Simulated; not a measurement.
**Ge2Bi: from a guess to a relaxed structure**

Aim: relax a trial structure of Ge2Bi and see where it ends.

Method: DFT PBE, scalar-relativistic, plane waves, PAW.

1 further run of the same task is left out (it didn't finish).

### 1 The starting structure

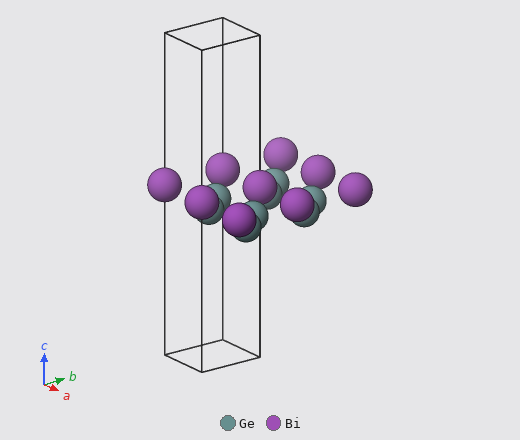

The starting structure, seen slightly off an axis (germanium teal, bismuth purple). 2×2×1 cells are drawn. Atoms on the faces are drawn again on the opposite ones.

Coordinates:

```cif
data_structure
_symmetry_space_group_name_H-M 'P6mm'
_symmetry_Int_Tables_number 183
_cell_length_a 4.3887
_cell_length_b 4.3887
_cell_length_c 15.0000
_cell_angle_alpha 90.000
_cell_angle_beta 90.000
_cell_angle_gamma 120.000
_cell_volume 250.20
loop_
_atom_site_label
_atom_site_type_symbol
_atom_site_symmetry_multiplicity
_atom_site_Wyckoff_symbol
_atom_site_fract_x
_atom_site_fract_y
_atom_site_fract_z
_atom_site_occupancy
Ge1 Ge 2 b 0.33333 0.66667 0.47231 1
Bi1 Bi 1 a 0.00000 0.00000 0.52769 1
```

A structure generator made this guess: species swapped into a sheet modelled on a layer of FeB2, with Ge on the B sites and Bi on the Fe sites. The dimensions are guesses.

It is a sheet, periodic along a and b, with vacuum along c; volumes and pressures of the box carry no meaning, and space groups named for it are those of the box.

### 2 Probe: one point on a coarse mesh

Input file input.yaml:

```yaml
crystal:
  lattice:
    - [4.38868714, 0.0, 0.0]
    - [-2.19434357, 3.80071455, 0.0]
    - [0.0, 0.0, 15.0]
  atoms:
    - { symbol: Ge, position: [0.33333333, 0.66666667, 0.47231112] }
    - { symbol: Ge, position: [0.66666667, 0.33333333, 0.47231112] }
    - { symbol: Bi, position: [0.0, 0.0, 0.52768888] }
  periodic: [true, true, false]
basis:
  ecutwfc: 420
kpoints:
  mp_grid: { grid: [6, 6, 1] }
hamiltonian:
  xc: pbe
scf:
  occupations: { method: gaussian, width: 0.1 }
  lower_state_search: "off"
output:
  forces: true
  stress: true
  eigenvalues: true
```

Command:

```
> dft run input.yaml --threads 1 --pin off --max-ram 2048MiB --backend cpu --events-out ev --progress --plain --runs-dir out
```

Log (excerpt; [...] marks lines left out):

```text
[...]
SCF converged after 9 iterations
Free energy (F): -20982.632763 eV
[...]
E sigma→0 (E₀):  -20982.620855 eV
Entropy (-TS):   -0.023815 eV (-7.938 meV/atom)
Fermi energy:    -3.978159 eV
[...]
--- Forces (eV/Å), atoms counted from 1 ---
  atom   1  Ge     0.00000000     0.00000000    -1.90143314
  atom   2  Ge     0.00000000    -0.00000000    -1.90143314
  atom   3  Bi    -0.00000000     0.00000000     3.80284550
[...]
--- 2D stress c σ (N/m, compression-positive) ---
       15.638063      -0.000000       0.000000
        0.000000      15.638063       0.000000
        0.000000       0.000000       0.000000
  P = ½ c Tr σ = 15.6381 N/m
--- Band table (eV; the first three rows and the last of 7) ---
  k-point 0: bands = ["-28.8888", "-28.8888", "-28.8660", "-28.8393", "-28.8393", "-28.8281", "-28.8281", "-28.7213", "-28.7213", "-28.6837", "-27.3146", "-27.3146", "-27.2346", "-27.1988", "-27.1988", "-18.7562", "-11.0940", "-7.6775", "-6.7113", "-6.7113", "-6.6409", "-6.6409", [...]
[...]
```

It took 9.1 s on 1 thread of Arm Neoverse V1, shared host; peak memory 0.48 GiB.

From the probe: largest force 3.80 eV/Å, gap on this mesh none (metal). A guess like this is first relaxed loosely on the coarse mesh.

(Continued in part 2 of 3.)
